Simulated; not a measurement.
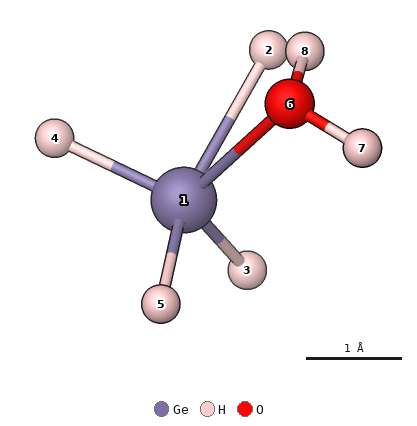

The structure as given in the input (ball-and-stick view, seen at a tilt; atoms are numbered from 1 in the order of the input). Sticks mark near contacts.

**Molecular dynamics of GeH6O (part 1 of 4)**

- system: GeH6O
- method: RKS B3LYP/def2-SVP

It belongs to a series of runs on one base structure; here: dynamics from the highest image of the converged band. Figures and captions count atoms from 1; the log counts them from 0 in places.

### The input
```yaml
crystal:
  periodic: [false, false, false]
  atoms:
    - { symbol: Ge, position_ang: [-0.199099, 0.04881, -0.201161] }
    - { symbol: H, position_ang: [-0.245672, 0.684095, 1.623124] }
    - { symbol: H, position_ang: [1.122431, -0.645201, 0.188296] }
    - { symbol: H, position_ang: [-0.083258, 1.497765, -0.699412] }
    - { symbol: H, position_ang: [-0.774748, -0.79522, -1.383267] }
    - { symbol: O, position_ang: [-1.925988, -0.331284, 0.813592] }
    - { symbol: H, position_ang: [-2.152699, -1.26568, 0.966447] }
    - { symbol: H, position_ang: [-1.206966, 0.177015, 1.578881] }
basis:
  gaussian: { orbitals: def2-SVP }
hamiltonian:
  xc: b3lyp
md:
  timestep: 0.5
  n_steps: 200
  ensemble: nve
  temperature: 300.0
  initial_velocities: maxwell_boltzmann
  seed: 3945
```

Run on 1 thread of Arm Neoverse V2, 24 GiB of memory available, shared host.

Launch command:
```bash
dft run input.yaml --threads 1 --pin off --max-ram 2048MiB --backend cpu --events-out ev --progress --plain --runs-dir out
```

### Log
```
Engine: dft, aarch64-unknown-linux-gnu
Functional definition: B3LYP
  parameter a0 = 0.2
  parameter ax = 0.72
  parameter ac = 0.81
  exchange = (1 - a0 - ax)*slater_x + ax*b88_x + a0*exact_x
  correlation = (1 - ac)*vwn_rpa_c + ac*lyp_c
815 factors; integrals over basis functions are off by at most 3.1e-4 eV
mean field evaluation 1: about -58649.4965 eV, gradient 4.7e1 eV
mean field evaluation 2: about -58637.7484 eV, gradient 9.1e1 eV
mean field evaluation 4: about -58653.2104 eV, gradient 2.7e0 eV
mean field evaluation 8: about -58653.2130 eV, gradient 1.4e-2 eV
mean field -58653.21303809 eV, -2155.4658225741 hartree, gradient 1.8e-5 eV, S^2 0.000000; 0 other end points of the search recorded, 0 dependent functions left out
the calculation of the forces begins
reference -58653.21327001 eV, -2155.4658310968 hartree; 23, 23 occupied and 53, 53 virtual orbitals, 815 factors
md step     0: t =     0.00 fs  T =   300.0 K  F+E_penalty+E_count = -58653.21303809 eV  E_kin = 0.232668 eV  conserved = -58652.98037009 eV  (23 SCF iters)
these checks for a lower state are left out or cut short: starts, cluster_reference, orbital_swaps, neighbouring_geometries, increment
815 factors; integrals over basis functions are off by at most 3.1e-4 eV
mean field evaluation 16: about -58653.2144 eV, gradient 6.2e-3 eV
mean field -58653.20934379 eV, -2155.4656868109 hartree, gradient 3.1e-5 eV, S^2 0.000000; 0 other end points of the search recorded, 0 dependent functions left out
the calculation of the forces begins
reference -58653.20957543 eV, -2155.4656953237 hartree; 23, 23 occupied and 53, 53 virtual orbitals, 815 factors
md step     1: t =     0.50 fs  T =   295.4 K  F+E_penalty+E_count = -58653.20934379 eV  E_kin = 0.229092 eV  conserved = -58652.98025214 eV  (24 SCF iters)
[... from here on the SCF iterations and repeated set-up lines of each step are left out, up to the last step ...]
md step     2: t =     1.00 fs  T =   283.7 K  F+E_penalty+E_count = -58653.19997956 eV  E_kin = 0.219989 eV  conserved = -58652.97999031 eV  (24 SCF iters)
md step     3: t =     1.50 fs  T =   269.8 K  F+E_penalty+E_count = -58653.18889555 eV  E_kin = 0.209208 eV  conserved = -58652.97968750 eV  (24 SCF iters)
md step     4: t =     2.00 fs  T =   259.4 K  F+E_penalty+E_count = -58653.18069100 eV  E_kin = 0.201218 eV  conserved = -58652.97947333 eV  (24 SCF iters)
md step     5: t =     2.50 fs  T =   256.9 K  F+E_penalty+E_count = -58653.17868300 eV  E_kin = 0.199264 eV  conserved = -58652.97941906 eV  (24 SCF iters)
md step     6: t =     3.00 fs  T =   263.5 K  F+E_penalty+E_count = -58653.18384894 eV  E_kin = 0.204355 eV  conserved = -58652.97949356 eV  (24 SCF iters)
md step     7: t =     3.50 fs  T =   278.1 K  F+E_penalty+E_count = -58653.19528298 eV  E_kin = 0.215679 eV  conserved = -58652.97960410 eV  (24 SCF iters)
md step     8: t =     4.00 fs  T =   299.0 K  F+E_penalty+E_count = -58653.21159551 eV  E_kin = 0.231922 eV  conserved = -58652.97967324 eV  (24 SCF iters)
md step     9: t =     4.50 fs  T =   325.4 K  F+E_penalty+E_count = -58653.23208875 eV  E_kin = 0.252395 eV  conserved = -58652.97969408 eV  (24 SCF iters)
md step    10: t =     5.00 fs  T =   357.5 K  F+E_penalty+E_count = -58653.25695728 eV  E_kin = 0.277247 eV  conserved = -58652.97970982 eV  (24 SCF iters)
md step    11: t =     5.50 fs  T =   395.8 K  F+E_penalty+E_count = -58653.28671254 eV  E_kin = 0.306951 eV  conserved = -58652.97976185 eV  (24 SCF iters)
md step    12: t =     6.00 fs  T =   440.6 K  F+E_penalty+E_count = -58653.32157070 eV  E_kin = 0.341726 eV  conserved = -58652.97984477 eV  (24 SCF iters)
md step    13: t =     6.50 fs  T =   492.0 K  F+E_penalty+E_count = -58653.36148745 eV  E_kin = 0.381593 eV  conserved = -58652.97989429 eV  (24 SCF iters)
md step    14: t =     7.00 fs  T =   550.7 K  F+E_penalty+E_count = -58653.40693064 eV  E_kin = 0.427080 eV  conserved = -58652.97985044 eV  (24 SCF iters)
md step    15: t =     7.50 fs  T =   618.5 K  F+E_penalty+E_count = -58653.45947739 eV  E_kin = 0.479712 eV  conserved = -58652.97976514 eV  (24 SCF iters)
md step    16: t =     8.00 fs  T =   697.6 K  F+E_penalty+E_count = -58653.52081328 eV  E_kin = 0.540993 eV  conserved = -58652.97982066 eV  (24 SCF iters)
md step    17: t =     8.50 fs  T =   786.4 K  F+E_penalty+E_count = -58653.59006318 eV  E_kin = 0.609912 eV  conserved = -58652.98015124 eV  (24 SCF iters)
md step    18: t =     9.00 fs  T =   878.6 K  F+E_penalty+E_count = -58653.66206317 eV  E_kin = 0.681436 eV  conserved = -58652.98062691 eV  (24 SCF iters)
md step    19: t =     9.50 fs  T =   965.1 K  F+E_penalty+E_count = -58653.72944174 eV  E_kin = 0.748520 eV  conserved = -58652.98092177 eV  (24 SCF iters)
md step    20: t =    10.00 fs  T =  1040.0 K  F+E_penalty+E_count = -58653.78742613 eV  E_kin = 0.806599 eV  conserved = -58652.98082726 eV  (24 SCF iters)
md step    21: t =    10.50 fs  T =  1104.5 K  F+E_penalty+E_count = -58653.83700343 eV  E_kin = 0.856579 eV  conserved = -58652.98042489 eV  (24 SCF iters)
md step    22: t =    11.00 fs  T =  1165.5 K  F+E_penalty+E_count = -58653.88388003 eV  E_kin = 0.903906 eV  conserved = -58652.97997361 eV  (24 SCF iters)
md step    23: t =    11.50 fs  T =  1231.4 K  F+E_penalty+E_count = -58653.93472552 eV  E_kin = 0.955033 eV  conserved = -58652.97969243 eV  (24 SCF iters)
md step    24: t =    12.00 fs  T =  1307.7 K  F+E_penalty+E_count = -58653.99381773 eV  E_kin = 1.014161 eV  conserved = -58652.97965656 eV  (24 SCF iters)
md step    25: t =    12.50 fs  T =  1395.0 K  F+E_penalty+E_count = -58654.06173463 eV  E_kin = 1.081897 eV  conserved = -58652.97983796 eV  (24 SCF iters)
md step    26: t =    13.00 fs  T =  1489.9 K  F+E_penalty+E_count = -58654.13565504 eV  E_kin = 1.155472 eV  conserved = -58652.98018335 eV  (24 SCF iters)
md step    27: t =    13.50 fs  T =  1585.4 K  F+E_penalty+E_count = -58654.21021608 eV  E_kin = 1.229591 eV  conserved = -58652.98062527 eV  (24 SCF iters)
md step    28: t =    14.00 fs  T =  1673.3 K  F+E_penalty+E_count = -58654.27873950 eV  E_kin = 1.297713 eV  conserved = -58652.98102671 eV  (24 SCF iters)
md step    29: t =    14.50 fs  T =  1746.3 K  F+E_penalty+E_count = -58654.33553103 eV  E_kin = 1.354379 eV  conserved = -58652.98115190 eV  (24 SCF iters)
md step    30: t =    15.00 fs  T =  1803.4 K  F+E_penalty+E_count = -58654.37943479 eV  E_kin = 1.398632 eV  conserved = -58652.98080246 eV  (24 SCF iters)
md step    31: t =    15.50 fs  T =  1851.9 K  F+E_penalty+E_count = -58654.41641591 eV  E_kin = 1.436295 eV  conserved = -58652.98012086 eV  (24 SCF iters)
md step    32: t =    16.00 fs  T =  1904.8 K  F+E_penalty+E_count = -58654.45693867 eV  E_kin = 1.477255 eV  conserved = -58652.97968357 eV  (24 SCF iters)
md step    33: t =    16.50 fs  T =  1969.4 K  F+E_penalty+E_count = -58654.50737965 eV  E_kin = 1.527397 eV  conserved = -58652.97998226 eV  (24 SCF iters)
md step    34: t =    17.00 fs  T =  2040.2 K  F+E_penalty+E_count = -58654.56311505 eV  E_kin = 1.582322 eV  conserved = -58652.98079270 eV  (24 SCF iters)
md step    35: t =    17.50 fs  T =  2102.3 K  F+E_penalty+E_count = -58654.61182295 eV  E_kin = 1.630422 eV  conserved = -58652.98140140 eV  (24 SCF iters)
md step    36: t =    18.00 fs  T =  2143.7 K  F+E_penalty+E_count = -58654.64389712 eV  E_kin = 1.662543 eV  conserved = -58652.98135384 eV  (24 SCF iters)
md step    37: t =    18.50 fs  T =  2164.6 K  F+E_penalty+E_count = -58654.65950738 eV  E_kin = 1.678771 eV  conserved = -58652.98073677 eV  (24 SCF iters)
md step    38: t =    19.00 fs  T =  2176.2 K  F+E_penalty+E_count = -58654.66770506 eV  E_kin = 1.687761 eV  conserved = -58652.97994367 eV  (24 SCF iters)
md step    39: t =    19.50 fs  T =  2193.4 K  F+E_penalty+E_count = -58654.68053195 eV  E_kin = 1.701147 eV  conserved = -58652.97938473 eV  (24 SCF iters)
md step    40: t =    20.00 fs  T =  2227.2 K  F+E_penalty+E_count = -58654.70664355 eV  E_kin = 1.727343 eV  conserved = -58652.97930067 eV  (23 SCF iters)
md step    41: t =    20.50 fs  T =  2279.3 K  F+E_penalty+E_count = -58654.74742104 eV  E_kin = 1.767716 eV  conserved = -58652.97970549 eV  (24 SCF iters)
md step    42: t =    21.00 fs  T =  2341.8 K  F+E_penalty+E_count = -58654.79665141 eV  E_kin = 1.816232 eV  conserved = -58652.98041973 eV  (24 SCF iters)
md step    43: t =    21.50 fs  T =  2401.1 K  F+E_penalty+E_count = -58654.84335748 eV  E_kin = 1.862216 eV  conserved = -58652.98114196 eV  (24 SCF iters)
md step    44: t =    22.00 fs  T =  2443.6 K  F+E_penalty+E_count = -58654.87665144 eV  E_kin = 1.895135 eV  conserved = -58652.98151610 eV  (24 SCF iters)
md step    45: t =    22.50 fs  T =  2462.8 K  F+E_penalty+E_count = -58654.89131607 eV  E_kin = 1.910049 eV  conserved = -58652.98126728 eV  (24 SCF iters)
md step    46: t =    23.00 fs  T =  2464.4 K  F+E_penalty+E_count = -58654.89174519 eV  E_kin = 1.911267 eV  conserved = -58652.98047780 eV  (22 SCF iters)
md step    47: t =    23.50 fs  T =  2463.4 K  F+E_penalty+E_count = -58654.89024883 eV  E_kin = 1.910512 eV  conserved = -58652.97973697 eV  (22 SCF iters)
md step    48: t =    24.00 fs  T =  2473.5 K  F+E_penalty+E_count = -58654.89804026 eV  E_kin = 1.918320 eV  conserved = -58652.97971996 eV  (22 SCF iters)
md step    49: t =    24.50 fs  T =  2495.0 K  F+E_penalty+E_count = -58654.91545816 eV  E_kin = 1.935020 eV  conserved = -58652.98043791 eV  (22 SCF iters)
md step    50: t =    25.00 fs  T =  2515.0 K  F+E_penalty+E_count = -58654.93174651 eV  E_kin = 1.950503 eV  conserved = -58652.98124329 eV  (22 SCF iters)
md step    51: t =    25.50 fs  T =  2517.9 K  F+E_penalty+E_count = -58654.93437544 eV  E_kin = 1.952804 eV  conserved = -58652.98157180 eV  (22 SCF iters)
md step    52: t =    26.00 fs  T =  2496.7 K  F+E_penalty+E_count = -58654.91770056 eV  E_kin = 1.936356 eV  conserved = -58652.98134463 eV  (22 SCF iters)
md step    53: t =    26.50 fs  T =  2454.9 K  F+E_penalty+E_count = -58654.88468839 eV  E_kin = 1.903898 eV  conserved = -58652.98079048 eV  (23 SCF iters)
md step    54: t =    27.00 fs  T =  2402.8 K  F+E_penalty+E_count = -58654.84369942 eV  E_kin = 1.863520 eV  conserved = -58652.98017959 eV  (24 SCF iters)
md step    55: t =    27.50 fs  T =  2352.4 K  F+E_penalty+E_count = -58654.80419484 eV  E_kin = 1.824454 eV  conserved = -58652.97974103 eV  (22 SCF iters)
md step    56: t =    28.00 fs  T =  2312.3 K  F+E_penalty+E_count = -58654.77295419 eV  E_kin = 1.793292 eV  conserved = -58652.97966262 eV  (22 SCF iters)
md step    57: t =    28.50 fs  T =  2283.6 K  F+E_penalty+E_count = -58654.75111419 eV  E_kin = 1.771081 eV  conserved = -58652.98003312 eV  (22 SCF iters)
md step    58: t =    29.00 fs  T =  2259.3 K  F+E_penalty+E_count = -58654.73297802 eV  E_kin = 1.752248 eV  conserved = -58652.98073038 eV  (22 SCF iters)
md step    59: t =    29.50 fs  T =  2226.5 K  F+E_penalty+E_count = -58654.70816660 eV  E_kin = 1.726790 eV  conserved = -58652.98137664 eV  (22 SCF iters)
md step    60: t =    30.00 fs  T =  2173.9 K  F+E_penalty+E_count = -58654.66751709 eV  E_kin = 1.686017 eV  conserved = -58652.98150052 eV  (22 SCF iters)
md step    61: t =    30.50 fs  T =  2100.6 K  F+E_penalty+E_count = -58654.61003107 eV  E_kin = 1.629113 eV  conserved = -58652.98091814 eV  (22 SCF iters)
md step    62: t =    31.00 fs  T =  2018.1 K  F+E_penalty+E_count = -58654.54518937 eV  E_kin = 1.565147 eV  conserved = -58652.98004250 eV  (22 SCF iters)
md step    63: t =    31.50 fs  T =  1943.0 K  F+E_penalty+E_count = -58654.48651429 eV  E_kin = 1.506903 eV  conserved = -58652.97961107 eV  (22 SCF iters)
md step    64: t =    32.00 fs  T =  1883.7 K  F+E_penalty+E_count = -58654.44083607 eV  E_kin = 1.460952 eV  conserved = -58652.97988434 eV  (22 SCF iters)
md step    65: t =    32.50 fs  T =  1836.2 K  F+E_penalty+E_count = -58654.40446260 eV  E_kin = 1.424072 eV  conserved = -58652.98039058 eV  (22 SCF iters)
md step    66: t =    33.00 fs  T =  1791.2 K  F+E_penalty+E_count = -58654.36977101 eV  E_kin = 1.389193 eV  conserved = -58652.98057752 eV  (22 SCF iters)
md step    67: t =    33.50 fs  T =  1744.6 K  F+E_penalty+E_count = -58654.33341745 eV  E_kin = 1.353076 eV  conserved = -58652.98034194 eV  (22 SCF iters)
md step    68: t =    34.00 fs  T =  1700.0 K  F+E_penalty+E_count = -58654.29836655 eV  E_kin = 1.318452 eV  conserved = -58652.97991496 eV  (22 SCF iters)
md step    69: t =    34.50 fs  T =  1664.9 K  F+E_penalty+E_count = -58654.27078201 eV  E_kin = 1.291244 eV  conserved = -58652.97953837 eV  (22 SCF iters)
md step    70: t =    35.00 fs  T =  1646.6 K  F+E_penalty+E_count = -58654.25633606 eV  E_kin = 1.277013 eV  conserved = -58652.97932339 eV  (22 SCF iters)
md step    71: t =    35.50 fs  T =  1649.1 K  F+E_penalty+E_count = -58654.25829204 eV  E_kin = 1.279008 eV  conserved = -58652.97928399 eV  (22 SCF iters)
md step    72: t =    36.00 fs  T =  1673.2 K  F+E_penalty+E_count = -58654.27706322 eV  E_kin = 1.297635 eV  conserved = -58652.97942812 eV  (22 SCF iters)
md step    73: t =    36.50 fs  T =  1715.3 K  F+E_penalty+E_count = -58654.31009138 eV  E_kin = 1.330319 eV  conserved = -58652.97977205 eV  (22 SCF iters)
md step    74: t =    37.00 fs  T =  1768.6 K  F+E_penalty+E_count = -58654.35188784 eV  E_kin = 1.371654 eV  conserved = -58652.98023347 eV  (22 SCF iters)
md step    75: t =    37.50 fs  T =  1824.6 K  F+E_penalty+E_count = -58654.39561940 eV  E_kin = 1.415073 eV  conserved = -58652.98054673 eV  (22 SCF iters)
md step    76: t =    38.00 fs  T =  1878.2 K  F+E_penalty+E_count = -58654.43712642 eV  E_kin = 1.456685 eV  conserved = -58652.98044112 eV  (22 SCF iters)
md step    77: t =    38.50 fs  T =  1932.1 K  F+E_penalty+E_count = -58654.47850574 eV  E_kin = 1.498465 eV  conserved = -58652.98004105 eV  (22 SCF iters)
md step    78: t =    39.00 fs  T =  1993.3 K  F+E_penalty+E_count = -58654.52581960 eV  E_kin = 1.545920 eV  conserved = -58652.97989988 eV  (22 SCF iters)
md step    79: t =    39.50 fs  T =  2064.0 K  F+E_penalty+E_count = -58654.58111057 eV  E_kin = 1.600776 eV  conserved = -58652.98033491 eV  (22 SCF iters)
md step    80: t =    40.00 fs  T =  2136.5 K  F+E_penalty+E_count = -58654.63795890 eV  E_kin = 1.656977 eV  conserved = -58652.98098176 eV  (22 SCF iters)
md step    81: t =    40.50 fs  T =  2198.8 K  F+E_penalty+E_count = -58654.68660335 eV  E_kin = 1.705330 eV  conserved = -58652.98127383 eV  (22 SCF iters)
md step    82: t =    41.00 fs  T =  2245.0 K  F+E_penalty+E_count = -58654.72219653 eV  E_kin = 1.741141 eV  conserved = -58652.98105541 eV  (22 SCF iters)
md step    83: t =    41.50 fs  T =  2278.3 K  F+E_penalty+E_count = -58654.74749534 eV  E_kin = 1.766927 eV  conserved = -58652.98056819 eV  (22 SCF iters)
md step    84: t =    42.00 fs  T =  2307.3 K  F+E_penalty+E_count = -58654.76954377 eV  E_kin = 1.789413 eV  conserved = -58652.98013118 eV  (22 SCF iters)
md step    85: t =    42.50 fs  T =  2340.1 K  F+E_penalty+E_count = -58654.79482167 eV  E_kin = 1.814884 eV  conserved = -58652.97993777 eV  (22 SCF iters)
md step    86: t =    43.00 fs  T =  2380.3 K  F+E_penalty+E_count = -58654.82609100 eV  E_kin = 1.846062 eV  conserved = -58652.98002883 eV  (22 SCF iters)
md step    87: t =    43.50 fs  T =  2425.7 K  F+E_penalty+E_count = -58654.86161915 eV  E_kin = 1.881283 eV  conserved = -58652.98033622 eV  (22 SCF iters)
md step    88: t =    44.00 fs  T =  2469.8 K  F+E_penalty+E_count = -58654.89623612 eV  E_kin = 1.915509 eV  conserved = -58652.98072681 eV  (22 SCF iters)
md step    89: t =    44.50 fs  T =  2504.7 K  F+E_penalty+E_count = -58654.92354710 eV  E_kin = 1.942520 eV  conserved = -58652.98102661 eV  (22 SCF iters)
md step    90: t =    45.00 fs  T =  2524.4 K  F+E_penalty+E_count = -58654.93884195 eV  E_kin = 1.957798 eV  conserved = -58652.98104412 eV  (23 SCF iters)
md step    91: t =    45.50 fs  T =  2529.0 K  F+E_penalty+E_count = -58654.94210415 eV  E_kin = 1.961423 eV  conserved = -58652.98068089 eV  (24 SCF iters)
md step    92: t =    46.00 fs  T =  2526.0 K  F+E_penalty+E_count = -58654.93921990 eV  E_kin = 1.959070 eV  conserved = -58652.98014951 eV  (24 SCF iters)
md step    93: t =    46.50 fs  T =  2525.1 K  F+E_penalty+E_count = -58654.93837629 eV  E_kin = 1.958398 eV  conserved = -58652.97997836 eV  (24 SCF iters)
md step    94: t =    47.00 fs  T =  2529.5 K  F+E_penalty+E_count = -58654.94223378 eV  E_kin = 1.961762 eV  conserved = -58652.98047166 eV  (23 SCF iters)
md step    95: t =    47.50 fs  T =  2530.3 K  F+E_penalty+E_count = -58654.94366949 eV  E_kin = 1.962427 eV  conserved = -58652.98124278 eV  (23 SCF iters)
md step    96: t =    48.00 fs  T =  2513.9 K  F+E_penalty+E_count = -58654.93132934 eV  E_kin = 1.949708 eV  conserved = -58652.98162108 eV  (23 SCF iters)
md step    97: t =    48.50 fs  T =  2473.1 K  F+E_penalty+E_count = -58654.89941037 eV  E_kin = 1.918066 eV  conserved = -58652.98134445 eV  (24 SCF iters)
md step    98: t =    49.00 fs  T =  2412.8 K  F+E_penalty+E_count = -58654.85190610 eV  E_kin = 1.871261 eV  conserved = -58652.98064509 eV  (24 SCF iters)
md step    99: t =    49.50 fs  T =  2346.1 K  F+E_penalty+E_count = -58654.79947389 eV  E_kin = 1.819557 eV  conserved = -58652.97991696 eV  (24 SCF iters)
md step   100: t =    50.00 fs  T =  2287.4 K  F+E_penalty+E_count = -58654.75345998 eV  E_kin = 1.774003 eV  conserved = -58652.97945728 eV  (24 SCF iters)
md step   101: t =    50.50 fs  T =  2245.7 K  F+E_penalty+E_count = -58654.72109164 eV  E_kin = 1.741686 eV  conserved = -58652.97940534 eV  (22 SCF iters)
md step   102: t =    51.00 fs  T =  2222.1 K  F+E_penalty+E_count = -58654.70310476 eV  E_kin = 1.723343 eV  conserved = -58652.97976193 eV  (24 SCF iters)
md step   103: t =    51.50 fs  T =  2209.1 K  F+E_penalty+E_count = -58654.69370524 eV  E_kin = 1.713306 eV  conserved = -58652.98039890 eV  (24 SCF iters)
md step   104: t =    52.00 fs  T =  2194.1 K  F+E_penalty+E_count = -58654.68273494 eV  E_kin = 1.701686 eV  conserved = -58652.98104879 eV  (24 SCF iters)
md step   105: t =    52.50 fs  T =  2164.5 K  F+E_penalty+E_count = -58654.66007033 eV  E_kin = 1.678734 eV  conserved = -58652.98133593 eV  (23 SCF iters)
md step   106: t =    53.00 fs  T =  2115.2 K  F+E_penalty+E_count = -58654.62146527 eV  E_kin = 1.640498 eV  conserved = -58652.98096747 eV  (23 SCF iters)
```

Timing: the B3LYP/def2-SVP dynamics run behind this (8 atoms in its input) took 6.4 min on one thread of Arm Neoverse V2. The machine was shared, and the program was a development build.
